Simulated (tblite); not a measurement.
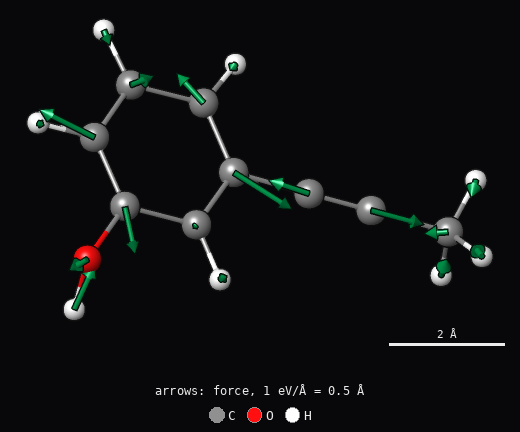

Starting geometry of C9H8O with the computed forces as green arrows. Style: ball-and-stick. Shown at a tilt.

All numbers below come from tblite, GFN2-xTB geometry optimisation, gas phase. 

> What follows when this structure is relaxed?

It isn't relaxed: the largest force vector, on a C atom, is 2.47 eV/Å. The final displacements have little in common with the starting forces (cosine between the two patterns 0.30). After 46 geometry steps the energy has fallen by 49.2 kJ/mol. The largest move after the best rigid fit is that of an H atom, 0.64 Å. By element the largest moves are H 0.64 Å, O 0.27 Å, C 0.14 Å. Among the contacts that change: H–O 1.006 → 0.964 Å, C–C 1.486 → 1.445 Å, C–H 1.125 → 1.090 Å, C–O 1.396 → 1.362 Å. Among the angles between lasting bonds that change: C–O–H 115.9° → 109.8°, C–C–O 123.9° → 118.1°, C–C–C 124.4° → 119.8°. Groups turn about C–O by about 65°.
